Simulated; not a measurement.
# Sensitivity of the G0W0 gap of WS2 (2H monolayer)

Aim: change settings of a G0W0 run on WS2 (2H monolayer) and see what moves.

Calculated with an electronic-structure code; G0W0 on PBE, plane waves, PAW.

In doubt: GW ran without a cut-off Coulomb interaction for the vacuum (step 4), so the values of those runs are not to be relied on.

### Step 1. The structure

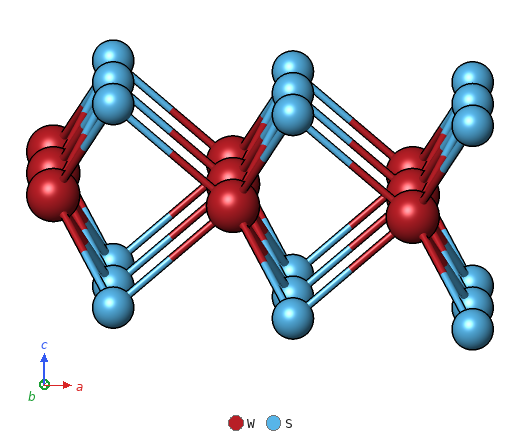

The cell as given, nearly edge on (tungsten red, sulfur blue). 3×3×1 cells are drawn.

The cell holds 3 atoms: 1 W and 2 S. Its edges and angles: a = 3.188 Å, b = 3.188 Å, c = 29.500 Å, α = 90.0°, β = 90.0°, γ = 120.0°. Vacuum lies along c.

The structure was relaxed with PBE. The runs that relaxed it are not among those shown. Spin-orbit coupling is left out unless a step names it. The default PAW set here is soft_2. Its files were made with PBE. The Coulomb interaction is cut off across the vacuum.

### Step 2. The base run: 6×6×1 mesh, 196 empty bands, screening to 48 eV

Now the one-shot GW correction: screening in the RPA, then the self-energy of the levels asked for.

File input.yaml:

```yaml
crystal:
  lattice:
    - [3.1876840329, 0.0, 0.0]
    - [-1.5938420165, 2.7606153518, 0.0]
    - [0.0, 0.0, 29.5]
  atoms:
    - { symbol: W, position: [0.3333333333, 0.6666666667, 0.5] }
    - { symbol: S, position: [0.6666666667, 0.3333333333, 0.5532708694] }
    - { symbol: S, position: [0.6666666667, 0.3333333333, 0.4467291306] }
  periodic: [true, true, false]
kpoints:
  mp_grid: { grid: [6, 6, 1] }
hamiltonian:
  xc: pbe
scf:
  occupations: { method: fixed }
gw:
  n_empty_bands: 196
  ecut_chi: 48.0
  qp_bands: [v2, c2]
  qp_kpoints: band_edges
  screening: { model: contour_deformation }
```

The run is started by

```console
> dft run input.yaml --threads 3 --pin off --max-ram 64512MiB --backend cuda --events-out ev --progress --plain --runs-dir out --devices 1 --max-vram 24GiB  # rebuilt from the run's record
```

Numbers of over 12 decimals in the logs are rounded to 6 here.

The program printed:

```text
GPUs: using 1 of 1 available (devices: 1).
Engine: dft, x86_64-unknown-linux-gnu
Pseudopotentials: kind: paw
Pseudopotential: W, paw, valence charge 14, recommended cutoff 420 eV (normal), W.paw
Pseudopotential: S, paw, valence charge 6, recommended cutoff 420 eV (normal), S.paw
Functional definition: PBE
  parameter kappa = 0.804
  parameter beta = 0.066725
  exchange = pbe_x(kappa = kappa, mu = beta*pi^2/3)
  correlation = pbe_c(beta = beta)
device memory: the entry about to start is reckoned to put 1.9 GiB on a device that reports 66.0 GiB free (of which the cap on the GPU budget leaves the run 24.0 GiB)
GPU FFT provider: cuFFT
GPU libraries: cuBLAS 13.8.2, cuFFT 12.4.0, cuSOLVER 12.3.4
Crystal: 3 atoms, lattice volume = 259.599 Å³
Basis set: ecut = 420 eV, 5127 PW (Γ)
Bands: 17, of which v1, the nominal top of the filled ones, is band 13 counted from 1 (12 counted from 0)
Symmetry: 12 space group operations
Space group: P-6m2 (ITA 187), of the structure as read, at distance tolerance 6.4e-5 Å
k-points: 7 of 36 (time reversal used)
Non-local potential: W, projectors of the file, l = 0: 3, l = 1: 2, l = 2: 2, l = 3: 1
Non-local potential: S, projectors of the file, l = 0: 2, l = 1: 2, l = 2: 2
PAW form: soft (Blöchl's): semilocal exchange-correlation on the pseudo side does not see the compensation charge
PAW one-centre angular grid: W, 590 points (default); XC on 64 Gauss nodes
PAW one-centre angular grid: S, 110 points (default); XC on 64 Gauss nodes
Initial density: superposition of atomic densities (neutral atoms: chi_scale 0, normalization atom), corrected by the library's trained network
Initial wavefunctions: pseudopotential atomic-orbital guess
GPU buffer pool allocated for 115200 grid points (all kernels)
GPU transforms: local potential and band sums: pruned to the plane-wave sphere, on 24×24×200
Functional: x = pbe(κ = 0.804, μ = 0.219515), c = pbe(β = 0.066725)
SCF iter   1: F=—  HF=-12191.427124 eV  |F-HF|=—  |Δ(HF+E_count)|=         —  Δρ=2.62e-3  dr2=2.14e-2  ethr=1.77e-3  ⟨swp⟩=7.9  Hψ=830  notcnv=0  defer=10
preconditioner: auto → none  [insulator: Δε(μ)=1.802 eV  Ē_g=8.651 eV  n_scr=16 (ndim 8)  ℏωp=9.8 eV  f_vac=0.761  ε∞_Penn≈2.3]
SCF iter   2: F=—  HF=-12191.441140 eV  |F-HF|=—  |Δ(HF+E_count)|=   1.40e-2  Δρ=2.78e-3  dr2=6.48e-2  ethr=8.24e-5  ⟨swp⟩=4.7  Hψ=382  notcnv=0  defer=14
SCF iter   3: F=—  HF=-12191.432277 eV  |F-HF|=—  |Δ(HF+E_count)|=   8.86e-3  Δρ=9.93e-4  dr2=1.81e-3  ethr=8.24e-5  ⟨swp⟩=4.3  Hψ=236  notcnv=0  defer=14
SCF iter   4: F=—  HF=-12191.434216 eV  |F-HF|=—  |Δ(HF+E_count)|=   1.94e-3  Δρ=2.22e-4  dr2=7.68e-5  ethr=6.97e-6  ⟨swp⟩=3.4  Hψ=287  notcnv=0  defer=14
[...]
NSCF: frozen V_eff on 7 k-points
[...]
device memory: the entry about to start is reckoned to put 4.7 GiB on a device that reports 68.1 GiB free (of which the cap on the GPU budget leaves the run 24.0 GiB)
NSCF: frozen V_eff on 7 k-points
G₀W₀ screening: q 1/7
[... further progress lines ...]
SCF converged after 7 iterations
Free energy (F): -12191.434293 eV
Harris-Foulkes:  -12191.434293 eV  (|F-HF|=4.05e-8)
Internal energy: -12191.434293 eV  (E = F + TS)
E sigma→0 (E₀):  -12191.434293 eV
Fermi energy:    -5.715654 eV
--- Per-component energies (eV) ---
  E_band       = -622.288817
  E_kinetic    = 664.979458
  E_local      = -42867.124491  (includes V_loc(G=0)·N_el)
  E_nonlocal   = 57.244722
  E_hartree    = 21035.961407
  E_xc         = -461.618589
  E_vxc        = -414.291969  (∫ρ·V_xc dr)
  E_paw        = -9763.057322  (= ΣΔE_a)
  E_vpaw       = -135.022375  (= ΣTr[D̂ρ^β])
  E_aug_tail   = -0.000060  (compensation charges beyond the density's cutoff)
  E_ewald      = 19142.180582
  E_smearing   = -0.000000  (= −TS)
  E_closure    = 0.000000  (closes the sum)
  Σ components = -12191.434293   (vs F -12191.434293, Δ=0.00e0)
--- Band table (eV; the first three rows and the last of 7) ---
  k-point 0: bands = [... 9 lower, -7.8143, -7.3311, -7.3311, -5.7557, -2.8441, -2.8441, -2.6955, -2.6955]
  k-point 1: bands = [... 9 lower, -8.1368, -7.9247, -7.1149, -6.0768, -3.3612, -3.0143, -2.9287, -2.1470]
  k-point 2: bands = [... 9 lower, -8.7719, -7.6228, -7.3250, -6.9017, -3.1663, -3.1336, -2.1009, -1.2776]
  k-point 6: bands = [... 9 lower, -9.5884, -8.9417, -8.0779, -5.7157, -3.9078, -2.3792, -1.7066, -0.2307]
--- G₀W₀: contour deformation, 6 samples at zero and on the imaginary axis and 2 off it, 36 q-points, 196 empty bands' worth ---
  eigenvalues of the whole cell's RPA ε∞ on this k-mesh (on a slab, of 1 + 4πα/V) = 1.1669, 3.8492, 3.8492; static W/v taken at q = 0 is 0.470740
  gw.qp_kpoints: band_edges: 7 of 7 stored k-points solved, in 1 pass; an edge of the gap read off the rows below is read off those points alone
    ik  band        ε_KS         Σx   Σc(E_QP)       V_xc       Z   E_QP_lin       E_QP  E_QP is
     0    12     -7.3311   -20.1708     1.9440   -18.2260  0.7327    -7.3318    -7.3318  root
     0    13     -5.7557   -18.1882     1.0123   -17.1380  0.7375    -5.7936    -5.7935  root
     0    14     -2.8441   -13.6655    -3.7321   -18.3099  0.7371    -1.9015    -1.9318  root
     0    15     -2.8441   -13.6655    -3.7321   -18.3099  0.7371    -1.9015    -1.9318  root
     1    12     -7.1149   -18.2746     2.4862   -15.5613  0.7319    -7.3435    -7.3420  root
     1    13     -6.0768   -18.8857     1.2309   -17.6390  0.7333    -6.0927    -6.0927  root
     1    14     -3.3612   -12.8222    -3.4134   -16.9897  0.7390    -2.5880    -2.6072  root
     1    15     -3.0143   -14.1684    -3.5207   -18.5446  0.7284    -2.1310    -2.1588  root
[...]
6    12     -8.0779   -19.8069     2.9922   -16.6179  0.7035    -8.2763    -8.2747  root
     6    13     -5.7157   -18.9081     0.7692   -18.1777  0.7388    -5.6768    -5.6768  root
     6    14     -3.9078   -15.7052    -3.2941   -19.8377  0.7395    -3.0480    -3.0695  root
     6    15     -2.3792   -12.1841    -4.0695   -17.0792  0.7369    -1.5275    -1.5535  root
```

Elapsed: 6.4 s, on 1 × NVIDIA H100 80GB HBM3 (shared by 3 runs) with 3 threads of AMD EPYC 7R13 (Zen 3), shared host; peak memory 1.3 GiB; 9.8 s of CPU time.

This step gave:

- bands summed: 209
- plane waves in the screening matrix: 183
- q-points in the mesh: 36
- G0W0 gap on the mesh: 2.607 eV
- k of the valence top: 0.3333, 0.3333, 0
- k of the conduction bottom: 0.3333, 0.3333, 0
- starting gap on the mesh: 1.808 eV
- Z at the valence top: 0.7388
- Z at the conduction bottom: 0.7395
- least direct G0W0 gap on the computed points: 2.607 eV

The gap on the mesh goes from 1.81 eV to 2.61 eV, a correction of +0.80 eV. Between the two edge states, bare exchange in place of the xc potential would open the gap by 4.86 eV, and correlation takes back 4.06 eV.

### Step 3. Variant: taller cell

The cell differs from the one that the last finished run ended in (c 29.500 → 41.500 Å).

File input.yaml:

```yaml
crystal:
  lattice:
    - [3.1876840329, 0.0, 0.0]
    - [-1.5938420165, 2.7606153518, 0.0]
    - [0.0, 0.0, 41.5]
  atoms:
    - { symbol: W, position: [0.3333333333, 0.6666666667, 0.5] }
    - { symbol: S, position: [0.6666666667, 0.3333333333, 0.5378672445] }
    - { symbol: S, position: [0.6666666667, 0.3333333333, 0.4621327555] }
  periodic: [true, true, false]
kpoints:
  mp_grid: { grid: [6, 6, 1] }
hamiltonian:
  xc: pbe
scf:
  occupations: { method: fixed }
gw:
  n_empty_bands: 275
  ecut_chi: 48.0
  qp_bands: [v2, c2]
  qp_kpoints: band_edges
  screening: { model: contour_deformation }
```

The program printed:

```text
GPUs: using 1 of 1 available (devices: 1).
[...]
GPU FFT provider: cuFFT
GPU libraries: cuBLAS 13.8.2, cuFFT 12.4.0, cuSOLVER 12.3.4
Crystal: 3 atoms, lattice volume = 365.199 Å³
Basis set: ecut = 420 eV, 7183 PW (Γ)
Bands: 17, of which v1, the nominal top of the filled ones, is band 13 counted from 1 (12 counted from 0)
[... 1 set-up line as in the run before ...]
[...]
k-points: 7 of 36 (time reversal used)
[...]
GPU buffer pool allocated for 165888 grid points (all kernels)
[...]
SCF iter   1: F=—  HF=-12191.427420 eV  |F-HF|=—  |Δ(HF+E_count)|=         —  Δρ=2.20e-3  dr2=2.12e-2  ethr=1.77e-3  ⟨swp⟩=7.9  Hψ=822  notcnv=0  defer=13
[...]
SCF iter   7: F=-12191.434249 eV  HF=-12191.434249 eV  |F-HF|=4.65e-8  |Δ(HF+E_count)|=   1.62e-7  Δρ=2.40e-6  dr2=2.32e-8  ethr=3.85e-10  ⟨swp⟩=12.6  Hψ=684  notcnv=0
SCF 1 converged in 7 iterations: F = -12191.434249 eV  dr2 = 2.32e-8
[...]
NSCF: frozen V_eff on 7 k-points
[...]
G₀W₀ screening: q 1/7
[... further progress lines ...]
SCF converged after 7 iterations
Free energy (F): -12191.434249 eV
[...]
Internal energy: -12191.434249 eV  (E = F + TS)
E sigma→0 (E₀):  -12191.434249 eV
Fermi energy:    -5.715955 eV
[...]
--- Band table (eV; the first three rows and the last of 7) ---
  k-point 0: bands = [... 9 lower, -7.8146, -7.3314, -7.3314, -5.7560, -2.8445, -2.8445, -2.6958, -2.6958]
  k-point 1: bands = [... 9 lower, -8.1371, -7.9250, -7.1152, -6.0771, -3.3614, -3.0146, -2.9290, -2.1473]
  k-point 2: bands = [... 9 lower, -8.7722, -7.6231, -7.3254, -6.9020, -3.1666, -3.1339, -2.1011, -1.2779]
  k-point 6: bands = [... 9 lower, -9.5887, -8.9420, -8.0782, -5.7160, -3.9081, -2.3795, -1.7069, -0.2310]
[...]
0    12     -7.3314   -20.1708     1.9421   -18.2260  0.7328    -7.3341    -7.3341  root
     0    13     -5.7560   -18.1883     1.0104   -17.1381  0.7376    -5.7958    -5.7957  root
     0    14     -2.8445   -13.6655    -3.7343   -18.3100  0.7372    -1.9042    -1.9343  root
     0    15     -2.8445   -13.6655    -3.7343   -18.3100  0.7372    -1.9042    -1.9343  root
     1    12     -7.1152   -18.2746     2.4854   -15.5612  0.7319    -7.3447    -7.3432  root
     1    13     -6.0771   -18.8857     1.2287   -17.6390  0.7333    -6.0951    -6.0951  root
     1    14     -3.3614   -12.8224    -3.4155   -16.9898  0.7390    -2.5904    -2.6095  root
     1    15     -3.0146   -14.1684    -3.5227   -18.5446  0.7284    -2.1336    -2.1612  root
[...]
6    12     -8.0782   -19.8069     2.9916   -16.6179  0.7035    -8.2772    -8.2756  root
     6    13     -5.7160   -18.9081     0.7666   -18.1777  0.7389    -5.6797    -5.6797  root
     6    14     -3.9081   -15.7051    -3.2967   -19.8376  0.7395    -3.0510    -3.0723  root
     6    15     -2.3795   -12.1841    -4.0713   -17.0792  0.7369    -1.5297    -1.5556  root
```

The job ended after 10 s (1 × NVIDIA H100 80GB HBM3 (shared by 3 runs) with 3 threads; peak memory 1.5 GiB).

The G0W0 gap on the mesh is 2.607 eV.

Against the base:

| setting | base | variant |
| --- | --- | --- |
| empty bands | 196 | 275 |
| cell height (Å) | 29.5 | 41.5 |

| quantity | variant | base |
| --- | --- | --- |
| starting gap on the mesh | 1.808 | 1.808 |
| G0W0 gap on the mesh | 2.607 | 2.607 |
| least direct G0W0 gap on the computed points | 2.607 | 2.607 |
| Z at the valence top | 0.739 | 0.739 |
| Z at the conduction bottom | 0.740 | 0.739 |

### Step 4. Variant: repeated sheets, Coulomb interaction not cut

The cell differs from the one that the last finished run ended in (c 41.500 → 27.200 Å).

File input.yaml:

```yaml
crystal:
  lattice:
    - [3.1876840329, 0.0, 0.0]
    - [-1.5938420165, 2.7606153518, 0.0]
    - [0.0, 0.0, 27.2]
  atoms:
    - { symbol: W, position: [0.3333333333, 0.6666666667, 0.5] }
    - { symbol: S, position: [0.6666666667, 0.3333333333, 0.5577753915] }
    - { symbol: S, position: [0.6666666667, 0.3333333333, 0.4422246085] }
  periodic: [true, true, true]
kpoints:
  mp_grid: { grid: [6, 6, 1] }
hamiltonian:
  xc: pbe
scf:
  occupations: { method: fixed }
gw:
  n_empty_bands: 180
  ecut_chi: 48.0
  qp_bands: [v2, c2]
  qp_kpoints: band_edges
  screening: { model: contour_deformation }
```

The program printed:

```text
GPUs: using 1 of 1 available (devices: 1).
[...]
GPU FFT provider: cuFFT
GPU libraries: cuBLAS 13.8.2, cuFFT 12.4.0, cuSOLVER 12.3.4
Crystal: 3 atoms, lattice volume = 239.359 Å³
Basis set: ecut = 420 eV, 4735 PW (Γ)
Bands: 17, of which v1, the nominal top of the filled ones, is band 13 counted from 1 (12 counted from 0)
[... 1 set-up line as in the run before ...]
[...]
k-points: 7 of 36 (time reversal used)
[...]
GPU buffer pool allocated for 110592 grid points (all kernels)
[...]
SCF iter   1: F=—  HF=-12191.428685 eV  |F-HF|=—  |Δ(HF+E_count)|=         —  Δρ=2.72e-3  dr2=2.19e-2  ethr=1.77e-3  ⟨swp⟩=6.0  Hψ=627  notcnv=0  defer=12
[...]
SCF iter   6: F=-12191.434277 eV  HF=-12191.434277 eV  |F-HF|=6.56e-8  |Δ(HF+E_count)|=   4.83e-7  Δρ=4.88e-6  dr2=4.08e-8  ethr=3.85e-10  ⟨swp⟩=8.4  Hψ=563  notcnv=0
SCF 1 converged in 6 iterations: F = -12191.434277 eV  dr2 = 4.08e-8
[...]
G₀W₀ screening: q 1/7
[... further progress lines ...]
SCF converged after 6 iterations
Free energy (F): -12191.434277 eV
[...]
Internal energy: -12191.434277 eV  (E = F + TS)
E sigma→0 (E₀):  -12191.434277 eV
Fermi energy:    -1.975897 eV
[...]
--- Band table (eV; the first three rows and the last of 7) ---
  k-point 0: bands = [... 9 lower, -4.0746, -3.5913, -3.5913, -2.0160, 0.8956, 0.8956, 1.0442, 1.0442]
  k-point 1: bands = [... 9 lower, -4.3970, -4.1849, -3.3751, -2.3372, 0.3785, 0.7254, 0.8110, 1.5927]
  k-point 2: bands = [... 9 lower, -5.0321, -3.8831, -3.5853, -3.1620, 0.5734, 0.6061, 1.6389, 2.4621]
  k-point 6: bands = [... 9 lower, -5.8486, -5.2019, -4.3382, -1.9759, -0.1681, 1.3605, 2.0331, 3.5090]
[...]
0    12     -3.5913   -20.1905     2.0109   -18.2261  0.7324    -3.5449    -3.5449  root
     0    13     -2.0160   -18.2111     1.0841   -17.1379  0.7371    -2.0051    -2.0051  root
     0    14      0.8956   -13.6557    -3.7496   -18.3100  0.7368     1.8290     1.8003  root
     0    15      0.8956   -13.6557    -3.7496   -18.3100  0.7368     1.8290     1.8003  root
     1    12     -3.3751   -18.2914     2.5472   -15.5612  0.7315    -3.5591    -3.5582  root
     1    13     -2.3372   -18.9014     1.2997   -17.6389  0.7329    -2.3000    -2.2999  root
     1    14      0.3785   -12.8013    -3.4370   -16.9893  0.7386     1.1481     1.1296  root
     1    15      0.7254   -14.1525    -3.5412   -18.5446  0.7281     1.6028     1.5762  root
[...]
6    12     -4.3382   -19.8296     3.0548   -16.6179  0.7031    -4.4961    -4.4951  root
     6    13     -1.9759   -18.9209     0.8375   -18.1777  0.7385    -1.8817    -1.8815  root
     6    14     -0.1681   -15.7037    -3.3035   -19.8377  0.7392     0.6827     0.6624  root
     6    15      1.3605   -12.1637    -4.0898   -17.0793  0.7366     2.2116     2.1863  root
```

Wall time 7 s (1 × NVIDIA H100 80GB HBM3 (shared by 3 runs) with 3 threads); peak memory 1.2 GiB.

Against the base:

| setting | base | variant |
| --- | --- | --- |
| empty bands | 196 | 180 |
| cell height (Å) | 29.5 | 27.2 |
| Coulomb cut-off | across the vacuum | none |

| quantity | variant | base |
| --- | --- | --- |
| starting gap on the mesh | 1.808 | 1.808 |
| G0W0 gap on the mesh | 2.544 | 2.607 |
| least direct G0W0 gap on the computed points | 2.544 | 2.607 |
| Z at the valence top | 0.739 | 0.739 |
| Z at the conduction bottom | 0.739 | 0.739 |

### Step 5. Summary of results

```
base                                         : 2.61 eV, 6.4 s
taller cell                                  : 2.61 eV, 10 s
repeated sheets, Coulomb interaction not cut : 2.54 eV, 7 s
```

**Reading.** Taller cell: the gap moves by +0.00 eV. The variant differs from the base in empty bands and cell height together, so the change can't be laid to one of them. Repeated sheets, Coulomb interaction not cut: the gap moves by −0.06 eV; such settings are too crude to quote. The variant differs from the base in empty bands, cell height and Coulomb cut-off together, so the change can't be laid to one of them. All runs here use a coarse mesh and modest cutoffs; they test settings and are not final values. The mesh in the plane is coarse for a sheet; gap and any exciton binding can still move on denser ones. The many-body steps are scalar-relativistic: spin-orbit coupling is not in them.

[Paths, hosts, dates, memory and timing lines, banners, echoed tables and standing remarks are left out of the program output.]

[Logs are printed without paths, hosts, clocks, repeated set-up lines and the standing remarks that a program may print on its own settings, such as how far it seeks lower states.]

[Runs of the session that timed out or met a known fault of the program may be left out.]

[Cells called generated may have been cut or substituted from an entry of the Crystallography Open Database or the Materials Project.]

[Hosts, paths, dates, database ids (printed as entryN), source tags and the programs' standing remarks are cut or masked in the printed files.]
